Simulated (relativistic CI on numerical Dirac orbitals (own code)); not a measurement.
## Fm⁶⁶⁺: relativistic CI calculation

System: Fm⁶⁶⁺.
Method: Dirac-Coulomb-Breit CI, KLI orbitals optimised for each configuration, model QED (radiative potential, 1s self-energy scaled to tabulated hydrogen-like ionisation energies) (relativistic CI on numerical Dirac orbitals, in-house).

Key numbers:

- outcome: converged
- lowest level: 4s² 4p⁴ [(4p₃/₂)²] J = 2
- first excited level: 4s² 4p⁴ [(4p₃/₂)²] J = 0, 123,845 cm⁻¹
- ionisation energy: 4755.532 eV
- levels computed: 2773
- SCF iterations: 97
- hardware: 1 thread of Arm Neoverse N1, 16 GiB of memory available, shared host
- wall time: 3.9 s

Remarks:

Limits: only a limited list of configurations is included, so lower levels can be missing.

Input file:
```
atom Fm  Z=100  charge=66  electrons=34
nucleus A=257  rms_radius_fm=5.8852
hamiltonian dirac-coulomb  breit=on  qed=on  c_scale=1
orbitals kli  potential=per-configuration
slater_scale 1
correlation none
mixing on
configurations
  [Ar] 3d10 4s2 4p4
  [Ar] 3d10 4s2 4p3 4d
  [Ar] 3d10 4s 4p5
  [Ar] 3d10 4p6
  [Ar] 3d10 4s2 4p3 4f
  [Ar] 3d10 4s 4p4 4d
  [Ar] 3d10 4s 4p4 4f
  [Ar] 3d10 4s2 4p2 4d 4f
  [Ar] 3d10 4s 4p3 4d2
  [Ar] 3d10 4p5 4d
  [Ar] 3d10 4p5 4f
  [Ar] 3d10 4p4 4d2
  [Ar] 3d10 4p3 4d3
  [Ar] 3d10 4p3 4d2 4f
end
```

The run was one of a batch that the task file lists, launched with:
```bash
python <driver script> task.json out
```

The program writes its results to a structured record and prints no log; tables and figures of this report are taken from that record.

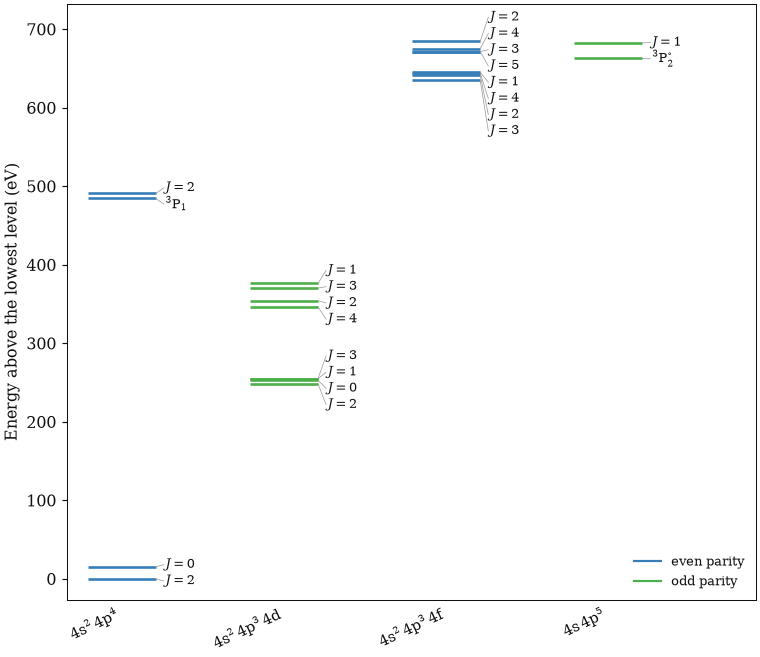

**Figure 1.** Level diagram of Fm⁶⁶⁺ (fermium, Z = 100). The lowest level is 4s² 4p⁴ [(4p₃/₂)²] J = 2. The first excited level, 4s² 4p⁴ [(4p₃/₂)²] J = 0, lies at 15.4 eV. The lowest level of opposite parity, 4s² 4p³ 4d [4p₃/₂ 4d₃/₂] J = 2, is at 248 eV. The levels are close to jj coupling (mean leading weight 50 % in LS and 98 % in jj).

```
Configuration                   Level  E (eV)  Landé g  Lifetime (s; – stable or not computed)
      4s² 4p⁴        [(4p₃/₂)²] J = 2       0    1.327                                       –
      4s² 4p⁴        [(4p₃/₂)²] J = 0   15.35        –                                5.4×10⁻²
   4s² 4p³ 4d     [4p₃/₂ 4d₃/₂] J = 2   248.4    1.045                               2.5×10⁻¹¹
   4s² 4p³ 4d     [4p₃/₂ 4d₃/₂] J = 0   253.0        –                                 1.2×10⁰
   4s² 4p³ 4d     [4p₃/₂ 4d₃/₂] J = 1   254.8    1.088                               1.0×10⁻¹¹
   4s² 4p³ 4d     [4p₃/₂ 4d₃/₂] J = 3   255.1    1.075                               9.3×10⁻¹¹
   4s² 4p³ 4d     [4p₃/₂ 4d₅/₂] J = 4   346.5    1.245                                2.2×10⁻⁷
   4s² 4p³ 4d     [4p₃/₂ 4d₅/₂] J = 2   354.2    1.223                               1.3×10⁻¹²
   4s² 4p³ 4d     [4p₃/₂ 4d₅/₂] J = 3   370.3    1.212                               4.6×10⁻¹³
   4s² 4p³ 4d     [4p₃/₂ 4d₅/₂] J = 1   376.2    1.062                               7.0×10⁻¹³
      4s² 4p⁴                     ³P₁   484.5    1.491                               7.3×10⁻¹⁰
      4s² 4p⁴  [4p₁/₂ (4p₃/₂)³] J = 2   490.9    1.150                                1.1×10⁻⁹
   4s² 4p³ 4f     [4p₃/₂ 4f₅/₂] J = 3   635.2    0.978                               1.0×10⁻¹²
   4s² 4p³ 4f     [4p₃/₂ 4f₅/₂] J = 2   641.3    0.898                               1.0×10⁻¹²
   4s² 4p³ 4f     [4p₃/₂ 4f₅/₂] J = 4   644.0    1.054                               9.1×10⁻¹³
   4s² 4p³ 4f     [4p₃/₂ 4f₅/₂] J = 1   645.1    0.480                               9.8×10⁻¹³
       4s 4p⁵                    ³P°₂   662.8    1.480                               2.5×10⁻¹³
   4s² 4p³ 4f     [4p₃/₂ 4f₇/₂] J = 5   671.6    1.195                               1.4×10⁻¹²
```
